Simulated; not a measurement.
# AlGa2N2: a trial structure relaxed, part 2 of 3

Where does this trial cell of AlGa2N2 go when cell and atoms are let free?

DFT PBE, scalar-relativistic, plane waves, PAW. Earlier steps stand in the parts before.

**4. Rough relaxation on the coarse mesh**

File input.yaml:

```yaml
crystal:
  lattice:
    - [-1.91289113, 1.91289113, 4.69979684]
    - [1.91289113, -1.91289113, 4.69979684]
    - [1.91289113, 1.91289113, -4.69979684]
  atoms:
    - { symbol: Al, position: [0.0, 0.0, 0.0] }
    - { symbol: Ga, position: [0.75, 0.25, 0.5] }
    - { symbol: Ga, position: [0.25, 0.75, 0.5] }
    - { symbol: "N", position: [0.38800001, 0.38800001, 0.0] }
    - { symbol: "N", position: [0.61199999, 0.61199999, 0.0] }
basis:
  ecutwfc: 420
kpoints:
  mp_grid: { grid: [6, 6, 6] }
hamiltonian:
  xc: pbe
scf:
  occupations: { method: gaussian, width: 0.1 }
  lower_state_search: "off"
output:
  forces: true
  stress: true
  eigenvalues: true
relax:
  adjacent_minimum: "off"
  f_tol: 0.04
  max_steps: 70
  cell: { stress_tol: 0.4 }
```

Command:

```
> dft run input.yaml --threads 1 --pin off --max-ram 2560MiB --backend cpu --events-out ev --progress --plain --runs-dir out
```

Standard output:

```text
Warning: RAYON_NUM_THREADS=1 ignored (pool sized by the plan → 1); use --threads N
basis.fft_grid_basis auto: the FFT boxes are laid along the combinations [[1, 0, 1], [0, 1, 1], [0, 0, 1]] of the cell's own vectors, 3.826, 3.826 and 5.423 Å long. The dense box has 27×27×40 points. Along the cell's own vectors, as sized, it would have 40×40×40, 2.19 times as many. Of the 16 symmetry operations that the crystal satisfies within crystal.symmetry.tolerance (time reversal apart; of a slab, those that keep its plane) the dense box along the cell's own vectors carries 16, and the one as laid loses 12 of those. basis.fft_grid_basis: typed keeps the cell's own vectors: state it where this run's energies or levels are differenced outside the engine with another run's, or held beside a run that keeps those vectors.
Engine: dft, x86_64-unknown-linux-gnu
Pseudopotentials: kind: paw
Pseudopotential: Al, paw, valence charge 3, recommended cutoff 420 eV (normal), Al.paw
Pseudopotential: Ga, paw, valence charge 13, recommended cutoff 420 eV (normal), Ga.paw
Pseudopotential: N, paw, valence charge 5, recommended cutoff 420 eV (normal), N.paw
Functional definition: PBE
  parameter kappa = 0.804
  parameter beta = 0.06672455060314922
  exchange = pbe_x(kappa = kappa, mu = beta*pi^2/3)
  correlation = pbe_c(beta = beta)
Crystal: 5 atoms, lattice volume = 68.789 Å³
Basis set: ecut = 420 eV, 1323 PW (Γ), FFT grids on a1+a3, a2+a3, a3, exchange–correlation on 54×54×80 points (8 copies of the dense FFT grid, shifted against one another)
Bands: 25, of which v1, the nominal top of the filled ones, is band 20 counted from 1 (19 counted from 0)
Symmetry: 16 space group operations
Space group: I4/mmm (ITA 139), of the structure as read, at distance tolerance 4.1e-5 Å
k-points: 30 of 216
Non-local potential: Al, projectors of the file, l = 0: 2, l = 1: 2, l = 2: 1
Non-local potential: Ga, projectors of the file, l = 0: 2, l = 1: 2, l = 2: 3, l = 3: 1
Non-local potential: N, projectors of the file, l = 0: 2, l = 1: 2, l = 2: 1
PAW form: soft (Blöchl's): semilocal exchange-correlation on the pseudo side does not see the compensation charge
PAW one-centre angular grid: Al, 110 points (default); XC on 64 Gauss nodes
PAW one-centre angular grid: Ga, 590 points (default); XC on 64 Gauss nodes
PAW one-centre angular grid: N, 110 points (default); XC on 64 Gauss nodes
Initial density: superposition of atomic densities (neutral atoms: chi_scale 0, normalization atom), corrected by the library's trained network
Initial wavefunctions: pseudopotential atomic-orbital guess
Functional: x = pbe(κ = 0.804, μ = 0.2195149727645171), c = pbe(β = 0.06672455060314922)
SCF iter   1: F=—  HF=-8866.319201 eV  |F-HF|=—  |Δ(HF+E_count)|=         —  Δρ=3.23e-3  dr2=1.09e-2  ethr=1.77e-3  ⟨swp⟩=5.6  Hψ=3056  notcnv=0
preconditioner: auto → Kerker (q_TF=auto, 2.482 Å⁻¹)  [metal: Δε(μ)=0.076 eV  Ē_g=13.457 eV  σ=0.100 eV  W_gap=0.40  n_scr=14 (ndim 8)  ℏωp=28.0 eV  f_vac=0.000  D(μ)=1.92/eV (n_scr^D=10)]
SCF iter   2: F=—  HF=-8866.318514 eV  |F-HF|=—  |Δ(HF+E_count)|=   6.87e-4  Δρ=2.17e-3  dr2=5.31e-3  ethr=2.80e-5  ⟨swp⟩=1.4  Hψ=1014  notcnv=0
SCF iter   3: F=—  HF=-8866.317565 eV  |F-HF|=—  |Δ(HF+E_count)|=   9.49e-4  Δρ=5.61e-4  dr2=1.88e-4  ethr=1.36e-5  ⟨swp⟩=2.4  Hψ=1125  notcnv=0  defer=1
SCF iter   4: F=—  HF=-8866.317415 eV  |F-HF|=—  |Δ(HF+E_count)|=   1.51e-4  Δρ=1.98e-4  dr2=2.18e-5  ethr=4.82e-7  ⟨swp⟩=2.0  Hψ=1307  notcnv=0  defer=1
SCF iter   5: F=—  HF=-8866.317382 eV  |F-HF|=—  |Δ(HF+E_count)|=   3.26e-5  Δρ=5.58e-5  dr2=2.52e-6  ethr=5.58e-8  ⟨swp⟩=2.9  Hψ=1340  notcnv=0  defer=1
SCF iter   6: F=—  HF=-8866.317382 eV  |F-HF|=—  |Δ(HF+E_count)|=   2.99e-7  Δρ=1.27e-5  dr2=1.31e-7  ethr=6.46e-9  ⟨swp⟩=2.0  Hψ=918  notcnv=0  defer=1
SCF iter   7: F=-8866.317382 eV  HF=-8866.317382 eV  |F-HF|=3.82e-11  |Δ(HF+E_count)|=   4.07e-9  Δρ=3.00e-6  dr2=6.30e-9  ethr=2.56e-10  ⟨swp⟩=6.7  Hψ=2763  notcnv=0
SCF 1 converged in 7 iterations: F = -8866.317382 eV  dr2 = 6.30e-9
relax step   1: F+E_penalty+E_count = -8866.31738162 eV  Δ(F+E_penalty+E_count) = +0.000e0 eV  max|allowed force component| = 2.025e0 eV/Å  Δτ_max = 0.0000 Å  P = -2.363 GPa  Ω = 68.789 Å³  (7 SCF iters, dr2 threshold 1.00e-7 eV, accepted)
Crystal: 5 atoms, lattice volume = 68.985 Å³
Basis set: ecut = 420 eV, 1347 PW (Γ), FFT grids on a1+a3, a2+a3, a3, exchange–correlation on 54×54×80 points (8 copies of the dense FFT grid, shifted against one another)
Initial density: handed on by an earlier stage of this run
Initial wavefunctions: those handed on with the density
iter 1 solved again at ethr=7.33e-4 eV; its pass at ethr=3.10e-3 eV (dr2=2.86e-1 eV) is discarded
SCF iter   1: F=—  HF=-8866.827465 eV  |F-HF|=—  |Δ(HF+E_count)|=         —  Δρ=1.97e-2  dr2=2.94e-1  ethr=7.33e-4  ⟨swp⟩=1.0  Hψ=3944  notcnv=0
preconditioner: auto → Kerker (q_TF=auto, 2.481 Å⁻¹)  [metal: Δε(μ)=0.044 eV  Ē_g=13.453 eV  σ=0.100 eV  W_gap=0.24  n_scr=14 (ndim 8)  ℏωp=27.9 eV  f_vac=0.000  D(μ)=1.47/eV (n_scr^D=10)]
SCF iter   2: F=—  HF=-8866.780608 eV  |F-HF|=—  |Δ(HF+E_count)|=   4.69e-2  Δρ=8.63e-3  dr2=6.87e-2  ethr=7.33e-4  ⟨swp⟩=2.0  Hψ=882  notcnv=0
preconditioner: auto → none  [insulator: Δε(μ)=0.129 eV  Ē_g=13.482 eV  σ=0.100 eV  W_gap=0.51  n_scr=14 (ndim 8)  ℏωp=27.9 eV  f_vac=0.000  D(μ)=1.65/eV (n_scr^D=10)  ε∞_Penn≈5.3]
SCF iter   3: F=—  HF=-8866.766091 eV  |F-HF|=—  |Δ(HF+E_count)|=   1.45e-2  Δρ=1.63e-3  dr2=1.03e-3  ethr=1.76e-4  ⟨swp⟩=2.0  Hψ=989  notcnv=0
SCF iter   4: F=—  HF=-8866.765941 eV  |F-HF|=—  |Δ(HF+E_count)|=   1.50e-4  Δρ=7.02e-4  dr2=1.54e-4  ethr=2.63e-6  ⟨swp⟩=2.0  Hψ=1379  notcnv=0
SCF iter   5: F=—  HF=-8866.765789 eV  |F-HF|=—  |Δ(HF+E_count)|=   1.52e-4  Δρ=1.59e-4  dr2=9.16e-6  ethr=3.95e-7  ⟨swp⟩=2.0  Hψ=1262  notcnv=0
SCF iter   6: F=-8866.765790 eV  HF=-8866.765790 eV  |F-HF|=1.22e-7  |Δ(HF+E_count)|=   1.24e-6  Δρ=3.70e-5  dr2=4.54e-7  ethr=1.28e-9  ⟨swp⟩=3.9  Hψ=3254  notcnv=0
SCF 2 converged in 6 iterations: F = -8866.765790 eV  dr2 = 4.54e-7
relax step   2: F+E_penalty+E_count = -8866.76579007 eV  Δ(F+E_penalty+E_count) = -4.484e-1 eV  max|allowed force component| = 2.029e0 eV/Å  Δτ_max = 0.1148 Å  P = -2.549 GPa  Ω = 68.985 Å³  energy of the carried Pulay correction = -3.398e-4 eV  (6 SCF iters, dr2 threshold 5.00e-7 eV, accepted)
Crystal: 5 atoms, lattice volume = 68.817 Å³
Basis set: ecut = 420 eV, 1331 PW (Γ), FFT grids on a1+a3, a2+a3, a3, exchange–correlation on 54×54×80 points (8 copies of the dense FFT grid, shifted against one another)
iter 1 solved again at ethr=1.67e-3 eV; its pass at ethr=3.10e-3 eV (dr2=6.53e-1 eV) is discarded
SCF iter   1: F=—  HF=-8867.587695 eV  |F-HF|=—  |Δ(HF+E_count)|=         —  Δρ=3.00e-2  dr2=6.55e-1  ethr=1.67e-3  ⟨swp⟩=1.0  Hψ=3908  notcnv=0
preconditioner: auto → Kerker (q_TF=auto, 2.482 Å⁻¹)  [metal: Δε(μ)=0.046 eV  Ē_g=13.743 eV  σ=0.100 eV  W_gap=0.26  n_scr=14 (ndim 8)  ℏωp=28.0 eV  f_vac=0.000  D(μ)=2.98/eV (n_scr^D=32)]
SCF iter   2: F=—  HF=-8867.476524 eV  |F-HF|=—  |Δ(HF+E_count)|=   1.11e-1  Δρ=1.25e-2  dr2=1.37e-1  ethr=1.67e-3  ⟨swp⟩=2.0  Hψ=924  notcnv=0
SCF iter   3: F=—  HF=-8867.450028 eV  |F-HF|=—  |Δ(HF+E_count)|=   2.65e-2  Δρ=2.29e-3  dr2=4.81e-3  ethr=3.51e-4  ⟨swp⟩=2.0  Hψ=1090  notcnv=0  defer=2
SCF iter   4: F=—  HF=-8867.450001 eV  |F-HF|=—  |Δ(HF+E_count)|=   2.67e-5  Δρ=1.40e-3  dr2=8.97e-4  ethr=1.23e-5  ⟨swp⟩=2.0  Hψ=1400  notcnv=0  defer=3
SCF iter   5: F=—  HF=-8867.448850 eV  |F-HF|=—  |Δ(HF+E_count)|=   1.15e-3  Δρ=3.71e-4  dr2=1.61e-4  ethr=2.30e-6  ⟨swp⟩=2.3  Hψ=1244  notcnv=0  defer=2
SCF iter   6: F=—  HF=-8867.448810 eV  |F-HF|=—  |Δ(HF+E_count)|=   3.96e-5  Δρ=1.38e-4  dr2=1.43e-5  ethr=4.14e-7  ⟨swp⟩=2.1  Hψ=1005  notcnv=0  defer=2
SCF iter   7: F=—  HF=-8867.448810 eV  |F-HF|=—  |Δ(HF+E_count)|=   6.11e-8  Δρ=2.88e-5  dr2=8.23e-7  ethr=3.68e-8  ⟨swp⟩=2.0  Hψ=1315  notcnv=0  defer=3
SCF iter   8: F=-8867.448811 eV  HF=-8867.448811 eV  |F-HF|=1.38e-8  |Δ(HF+E_count)|=   1.26e-7  Δρ=6.16e-6  dr2=4.14e-8  ethr=1.28e-9  ⟨swp⟩=6.0  Hψ=3010  notcnv=0
SCF 3 converged in 8 iterations: F = -8867.448811 eV  dr2 = 4.14e-8
relax step   3: F+E_penalty+E_count = -8867.44881054 eV  Δ(F+E_penalty+E_count) = -6.830e-1 eV  max|allowed force component| = 1.405e0 eV/Å  Δτ_max = 0.1950 Å  P = +0.077 GPa  Ω = 68.817 Å³  energy of the carried Pulay correction = -4.790e-5 eV  (8 SCF iters, dr2 threshold 5.00e-7 eV, accepted)
[... from here on, the SCF cycles and remarks between the steps are left out ...]
relax step   4: F+E_penalty+E_count = -8867.88116688 eV  Δ(F+E_penalty+E_count) = -4.324e-1 eV  max|allowed force component| = 5.972e-1 eV/Å  Δτ_max = 0.1950 Å  P = +3.510 GPa  Ω = 70.137 Å³  energy of the carried Pulay correction = -2.317e-3 eV  (8 SCF iters, dr2 threshold 5.00e-7 eV, accepted)
relax step   5: F+E_penalty+E_count = -8868.14212353 eV  Δ(F+E_penalty+E_count) = -2.610e-1 eV  max|allowed force component| = 3.866e-1 eV/Å  Δτ_max = 0.1965 Å  P = -0.061 GPa  Ω = 76.254 Å³  energy of the carried Pulay correction = -1.229e-2 eV  (8 SCF iters, dr2 threshold 5.00e-7 eV, accepted)
relax step   6: F+E_penalty+E_count = -8868.25927913 eV  Δ(F+E_penalty+E_count) = -1.172e-1 eV  max|allowed force component| = 1.124e-1 eV/Å  Δτ_max = 0.1949 Å  P = +0.248 GPa  Ω = 79.745 Å³  energy of the carried Pulay correction = -1.762e-2 eV  (8 SCF iters, dr2 threshold 5.00e-7 eV, accepted)
relax step   7: F+E_penalty+E_count = -8868.27970039 eV  Δ(F+E_penalty+E_count) = -2.042e-2 eV  max|allowed force component| = 1.519e-1 eV/Å  Δτ_max = 0.0906 Å  P = -0.935 GPa  Ω = 81.719 Å³  energy of the carried Pulay correction = -2.052e-2 eV  (7 SCF iters, dr2 threshold 5.00e-7 eV, accepted)
relax step   8: F+E_penalty+E_count = -8868.34736507 eV  Δ(F+E_penalty+E_count) = -6.766e-2 eV  max|allowed force component| = 2.419e-1 eV/Å  Δτ_max = 0.1951 Å  P = -1.927 GPa  Ω = 83.262 Å³  energy of the carried Pulay correction = -2.273e-2 eV  (7 SCF iters, dr2 threshold 5.00e-7 eV, accepted)
relax step   9: F+E_penalty+E_count = -8868.40229113 eV  Δ(F+E_penalty+E_count) = -5.493e-2 eV  max|allowed force component| = 3.747e-1 eV/Å  Δτ_max = 0.0705 Å  P = -0.961 GPa  Ω = 82.500 Å³  energy of the carried Pulay correction = -2.165e-2 eV  (7 SCF iters, dr2 threshold 5.00e-7 eV, accepted)
relax step  10: F+E_penalty+E_count = -8868.70902966 eV  Δ(F+E_penalty+E_count) = -3.067e-1 eV  max|allowed force component| = 9.471e-1 eV/Å  Δτ_max = 0.1954 Å  P = -4.731 GPa  Ω = 83.212 Å³  energy of the carried Pulay correction = -2.266e-2 eV  (8 SCF iters, dr2 threshold 5.00e-7 eV, accepted)
relax step  11: F+E_penalty+E_count = -8869.36745594 eV  Δ(F+E_penalty+E_count) = -6.584e-1 eV  max|allowed force component| = 1.492e0 eV/Å  Δτ_max = 0.1949 Å  P = -5.028 GPa  Ω = 81.523 Å³  energy of the carried Pulay correction = -2.023e-2 eV  (7 SCF iters, dr2 threshold 5.00e-7 eV, accepted)
relax step  12: F+E_penalty+E_count = -8869.74940197 eV  Δ(F+E_penalty+E_count) = -3.819e-1 eV  max|allowed force component| = 4.792e-1 eV/Å  Δτ_max = 0.1963 Å  P = +0.339 GPa  Ω = 79.927 Å³  energy of the carried Pulay correction = -1.788e-2 eV  (7 SCF iters, dr2 threshold 5.00e-7 eV, accepted)
relax step  13: F+E_penalty+E_count = -8869.66116974 eV  Δ(F+E_penalty+E_count) = +8.823e-2 eV  max|allowed force component| = 4.481e-1 eV/Å  Δτ_max = 0.1252 Å  P = +6.228 GPa  Ω = 73.013 Å³  energy of the carried Pulay correction = -7.113e-3 eV  (7 SCF iters, dr2 threshold 5.00e-7 eV, rejected (line search))
relax step  14: F+E_penalty+E_count = -8869.77202826 eV  Δ(F+E_penalty+E_count) = -2.263e-2 eV  max|allowed force component| = 2.180e-2 eV/Å  Δτ_max = 0.0493 Å  P = -0.637 GPa  Ω = 79.137 Å³  energy of the carried Pulay correction = -1.671e-2 eV  (8 SCF iters, accepted)
relax step  15: F+E_penalty+E_count = -8869.77360019 eV  Δ(F+E_penalty+E_count) = -1.572e-3 eV  max|allowed force component| = 6.461e-2 eV/Å  Δτ_max = 0.0359 Å  P = +0.956 GPa  Ω = 77.055 Å³  energy of the carried Pulay correction = -1.353e-2 eV  (6 SCF iters, dr2 threshold 5.00e-7 eV, rejected (line search))
relax step  16: F+E_penalty+E_count = -8869.77565063 eV  Δ(F+E_penalty+E_count) = -3.622e-3 eV  max|allowed force component| = 4.423e-3 eV/Å  Δτ_max = 0.0151 Å  P = +0.006 GPa  Ω = 78.241 Å³  energy of the carried Pulay correction = -1.535e-2 eV  (8 SCF iters, accepted)
relax step  17: F+E_penalty+E_count = -8869.81692321 eV  Δ(F+E_penalty+E_count) = -4.127e-2 eV  max|allowed force component| = 4.246e-3 eV/Å  Δτ_max = 0.0000 Å  P = +0.710 GPa  Ω = 78.241 Å³  stress off target by 9.42e-1 GPa  SCF on the basis re-selected at this cell (its energy is not comparable with the rows above)  (7 SCF iters)
relax step  18: F+E_penalty+E_count = -8869.81802999 eV  Δ(F+E_penalty+E_count) = -1.107e-3 eV  max|allowed force component| = 6.142e-3 eV/Å  Δτ_max = 0.0012 Å  P = +0.146 GPa  Ω = 78.729 Å³  energy of the carried Pulay correction = -8.660e-4 eV  (5 SCF iters, dr2 threshold 5.00e-7 eV, accepted)
iter 1 solved again at ethr=1.32e-7 eV; its pass at ethr=3.10e-3 eV (dr2=5.13e-5 eV) is discarded
SCF iter   1: F=—  HF=-8869.818704 eV  |F-HF|=—  |Δ(HF+E_count)|=         —  Δρ=1.74e-4  dr2=9.09e-7  ethr=1.32e-7  ⟨swp⟩=3.2  Hψ=5378  notcnv=0
preconditioner: auto → LDOS  [insulator: Δε(μ)=0.107 eV  Ē_g=14.345 eV  σ=0.100 eV  W_gap=0.51  n_scr=14 (ndim 8)  ℏωp=26.1 eV  f_vac=0.026  D(μ)=1.72/eV (n_scr^D=10)  ε∞_Penn≈4.3  β→1.0]
SCF iter   2: F=—  HF=-8869.818968 eV  |F-HF|=—  |Δ(HF+E_count)|=   2.64e-4  Δρ=1.09e-5  dr2=7.05e-8  ethr=2.33e-9  ⟨swp⟩=2.0  Hψ=1316  notcnv=0
SCF iter   3: F=—  HF=-8869.818968 eV  |F-HF|=—  |Δ(HF+E_count)|=   3.21e-9  Δρ=5.46e-6  dr2=1.84e-8  ethr=1.81e-10  ⟨swp⟩=2.0  Hψ=1334  notcnv=0
SCF iter   4: F=-8869.818968 eV  HF=-8869.818968 eV  |F-HF|=9.90e-10  |Δ(HF+E_count)|=   1.01e-8  Δρ=2.21e-6  dr2=3.15e-9  ethr=8.21e-12  ⟨swp⟩=3.4  Hψ=3233  notcnv=0
SCF 19 converged in 4 iterations: F = -8869.818968 eV  dr2 = 3.15e-9
relax step  19: F+E_penalty+E_count = -8869.81896820 eV  Δ(F+E_penalty+E_count) = -9.382e-4 eV  max|allowed force component| = 6.289e-3 eV/Å  Δτ_max = 0.0000 Å  P = +0.145 GPa  Ω = 78.729 Å³  stress off target by 2.11e-1 GPa  SCF on the basis re-selected at this cell (its energy is not comparable with the rows above)  (4 SCF iters)
basis re-selected at this cell: Δ(F+E_penalty+E_count) = -9.382e-4 eV, ΔP = -0.001 GPa vs the last step (what re-selecting the basis moved, of the pressure what is left beyond the Pulay correction that the steps carried, after the strain that the cell walked since its last selection, with what the two solves' SCF thresholds leave and, on support functions, any second-order correction that the steps lacked; it is no measure of the basis error at this ecutwfc). This SCF's stress stands 2.11e-1 GPa from its target on what of the cell is left free (relax.cell.stress_tol is 4.00e-1 GPa) and its largest allowed force component is 6.29e-3 eV/Å (relax.f_tol is 4.00e-2 eV/Å): within both
SCF converged after 4 iterations
Free energy (F): -8869.818968 eV
Harris-Foulkes:  -8869.818968 eV  (|F-HF|=9.90e-10)
Internal energy: -8869.810383 eV  (E = F + TS)
E sigma→0 (E₀):  -8869.814676 eV
Entropy (-TS):   -0.008585 eV (-1.717 meV/atom)
Fermi energy:    7.847010 eV
--- Per-component energies (eV) ---
  E_band       = -141.815181
  E_kinetic    = 511.750514
  E_local      = -5373.587164  (includes V_loc(G=0)·N_el)
  E_nonlocal   = 956.667577
  E_hartree    = 2465.178092
  E_xc         = -295.095160
  E_vxc        = -293.931518  (∫ρ·V_xc dr)
  E_paw        = -4704.297811  (= ΣΔE_a)
  E_vpaw       = -873.068505  (= ΣTr[D̂ρ^β])
  E_aug_tail   = -0.000105  (compensation charges beyond the density's cutoff)
  E_ewald      = -2430.426326
  E_smearing   = -0.008585  (= −TS)
  E_closure    = -0.000000  (closes the sum)
  Σ components = -8869.818968   (vs F -8869.818968, Δ=0.00e0)
--- Forces (eV/Å), atoms counted from 1 ---
  atom   1  Al    -0.00000000     0.00000000    -0.00000000
  atom   2  Ga    -0.00000000    -0.00000000    -0.00000000
  atom   3  Ga     0.00000000    -0.00000000     0.00000000
  atom   4  N     -0.00000000    -0.00000000     0.00628901
  atom   5  N      0.00000000    -0.00000000    -0.00628901
  max |Σ_I F_I| component: 7.67e-17 eV/Å
--- Stress (GPa, compression-positive) ---
        0.211219       0.000000      -0.000000
        0.000000       0.211219       0.000000
       -0.000000       0.000000       0.013101
  P = ⅓ Tr σ = 0.1452 GPa (1.452 kbar)
--- Band table (eV; the first three rows and the last of 30) ---
  k-point 0: bands = ["-9.7239", "-9.1586", "-7.8607", "-7.7769", "-7.7769", "-7.6604", "-7.6604", "-7.6466", "-7.5718", "-7.4833", "-7.4385", "-5.5336", "1.1398", "1.1398", "1.7345", "2.7210", "3.9370", "3.9370", "4.2134", "5.6961", "9.6231", "10.4374", "10.6951", "10.9452", "10.9452"]
  k-point 1: bands = ["-9.4651", "-9.0355", "-7.8403", "-7.7814", "-7.7488", "-7.7055", "-7.6864", "-7.6501", "-7.6208", "-7.4991", "-7.4400", "-5.9208", "0.3217", "1.2719", "1.3763", "2.4074", "3.4928", "3.9062", "5.8837", "7.3298", "8.4786", "9.8287", "10.3831", "11.6187", "13.1020"]
  k-point 2: bands = ["-8.8819", "-8.7022", "-7.8762", "-7.8127", "-7.7831", "-7.7463", "-7.6754", "-7.6611", "-7.6404", "-7.5650", "-7.3530", "-6.7195", "-0.6562", "-0.3889", "2.0133", "2.2502", "3.6873", "4.5233", "7.2028", "8.1114", "10.1795", "10.3183", "10.3447", "11.6872", "12.0462"]
  k-point 29: bands = ["-9.5961", "-9.2304", "-7.8603", "-7.7737", "-7.7737", "-7.6612", "-7.6612", "-7.6520", "-7.5717", "-7.4385", "-7.3868", "-5.7862", "0.9982", "0.9982", "1.0023", "2.7212", "4.1388", "4.1388", "5.2199", "6.9668", "7.7086", "11.7795", "11.8083", "11.8083", "12.2303"]
--- Relaxed structure (17 steps of the walk, 15 accepted, 2 SCFs on fresh bases) ---
  F+E_penalty+E_count = -8869.81896820 eV   max|allowed force component| = 6.289e-3 eV/Å   (the final SCF, on the basis selected at the relaxed cell)
  cell:  # Å, volume = 78.7290 Å³
    - [-2.0620261131551954, 2.0620261131551954, 4.628993289813753]
    - [2.0620261131551954, -2.0620261131551954, 4.628993289813753]
    - [2.0620261131551954, 2.0620261131551954, -4.628993289813753]
  atoms:
    - { symbol: Al, position: [-8.66774597410669e-34, -9.160471416631193e-35, 6.807808563652877e-34] }
    - { symbol: Ga, position: [0.7499999999999998, 0.25000000000000006, 0.4999999999999999] }
    - { symbol: Ga, position: [0.25000000000000006, 0.7499999999999998, 0.4999999999999999] }
    - { symbol: N, position: [0.19932816311257306, 0.19932816311257306, -1.7307604420437182e-33] }
    - { symbol: N, position: [0.8006718368874268, 0.8006718368874268, -1.4066467353492366e-33] }
```

Run time: 2.4 min. Hardware: 1 thread of Intel Xeon at 2.50GHz (Skylake/Cascade Lake), shared host; peak memory 0.41 GiB.

Step by step:

| step | E - E(step 1) (eV/cell) | largest force component (eV/Å) | pressure (GPa) | volume (Å³) |
| --- | --- | --- | --- | --- |
| 1 | 0.0000 | 2.0254 | -2.36 | 68.79 |
| 2 | -0.4484 | 2.0287 | -2.55 | 68.99 |
| 3 | -1.1314 | 1.4051 | 0.08 | 68.82 |
| 4 | -1.5638 | 0.5972 | 3.51 | 70.14 |
| 5 | -1.8247 | 0.3866 | -0.06 | 76.25 |
| 6 | -1.9419 | 0.1124 | 0.25 | 79.75 |
| 7 | -1.9623 | 0.1519 | -0.93 | 81.72 |
| 8 | -2.0300 | 0.2419 | -1.93 | 83.26 |
| 9 | -2.0849 | 0.3747 | -0.96 | 82.50 |
| 10 | -2.3916 | 0.9471 | -4.73 | 83.21 |
| 11 | -3.0501 | 1.4922 | -5.03 | 81.52 |
| 12 | -3.4320 | 0.4792 | 0.34 | 79.93 |
| 13 | -3.3438 | 0.4481 | 6.23 | 73.01 |
| 14 | -3.4546 | 0.0218 | -0.64 | 79.14 |
| 15 | -3.4562 | 0.0646 | 0.96 | 77.06 |
| 16 | -3.4583 | 0.0044 | 0.01 | 78.24 |
| 17 | -3.4995 | 0.0042 | 0.71 | 78.24 |
| 18 | -3.5006 | 0.0061 | 0.15 | 78.73 |
| 19 | -3.5016 | 0.0063 | 0.15 | 78.73 |

Step 1 is the start. Steps 17, 19 each repeat the geometry before them on a plane-wave basis chosen anew, so the energy can jump there without any move. Steps 13, 15 were tried and not accepted. The walk judges its steps with a correction for the finite basis (Pulay term) that this column leaves out, so accepted steps can climb here and lower ones be refused.

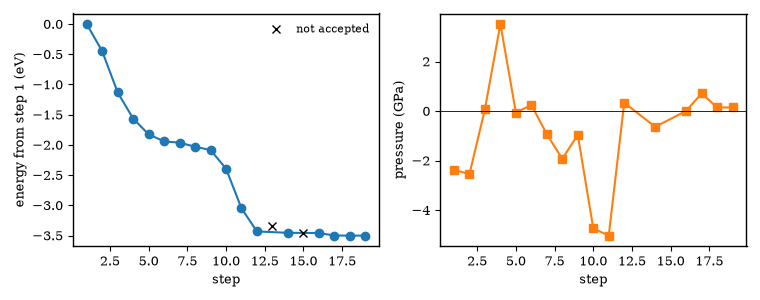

Energy and pressure along the relaxation.

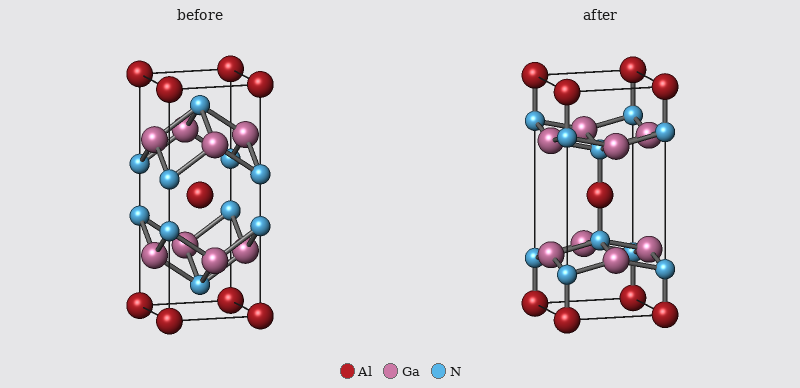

Before and after, at one scale.

Lengths and angles in the start's conventional setting:

|  | before | after | change |
| --- | --- | --- | --- |
| a (Å) | 3.826 | 4.124 | +7.8 % |
| b (Å) | 3.826 | 4.124 | +7.8 % |
| c (Å) | 9.400 | 9.258 | -1.5 % |
| volume (Å³/atom) | 13.76 | 15.75 | +14.4 % |
| shortest distance (Å) | 2.106 | 1.845 | -12.4 % |
| space group (0.01 Å) | I4/mmm | I4/mmm | same |

The run keeps the 16 symmetry operations of the start, so it could not have lowered the symmetry.

(Part 2 of 3 ends here.)
